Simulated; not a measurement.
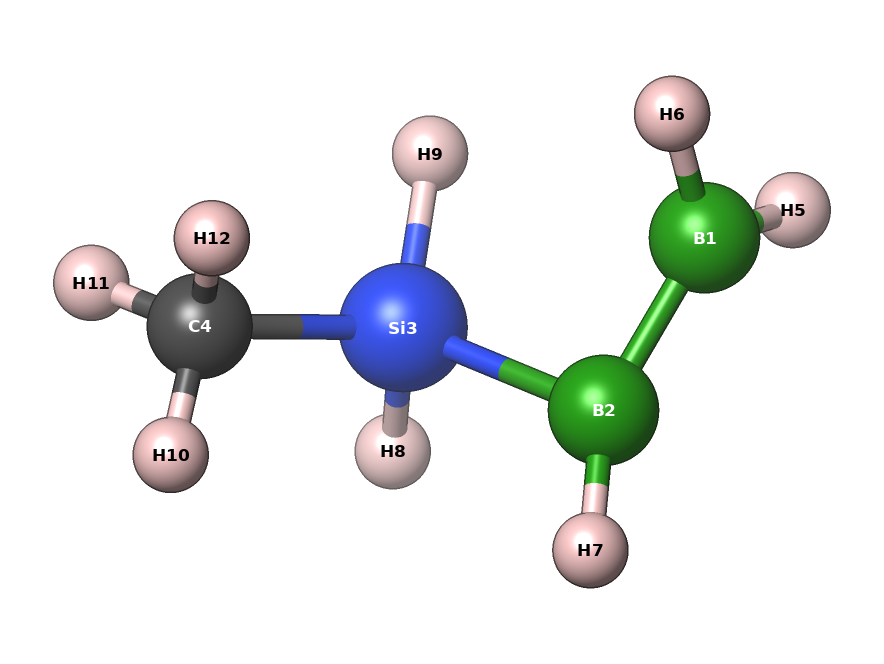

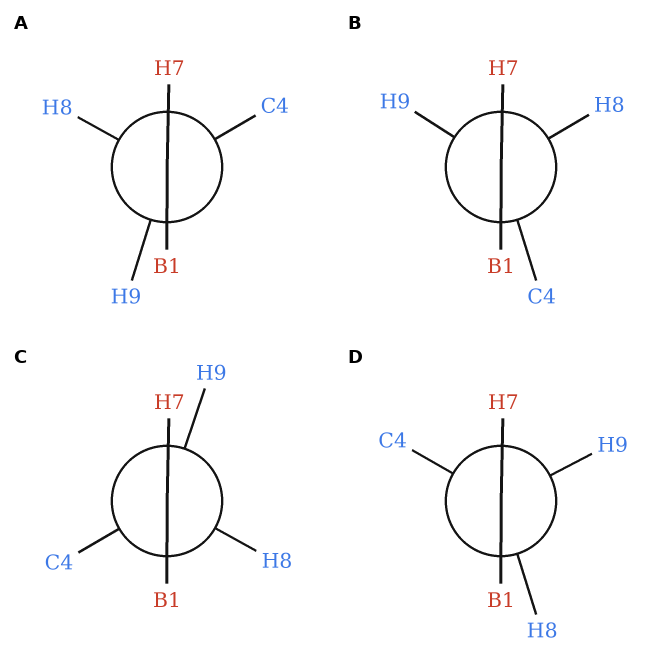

Depth is shown by fading: the farther an atom, the more it takes the colour of the background. Bonds that would overlap in a projection are set slightly apart. Computed geometry: PBE-D4/def2-SVP optimisation. No frequency run is at hand to confirm it as a minimum.

Which Newman projection shows the view along B2–Si3, with B2 in front?

Answer. A. The torsion angle B1–B2–Si3–C4 is −120°, anticlinal.

Run time: the calculation behind this (12 atoms in its input) took 46 s on 2 threads of Arm Neoverse V1. The host was shared with other jobs. The program was a development build.
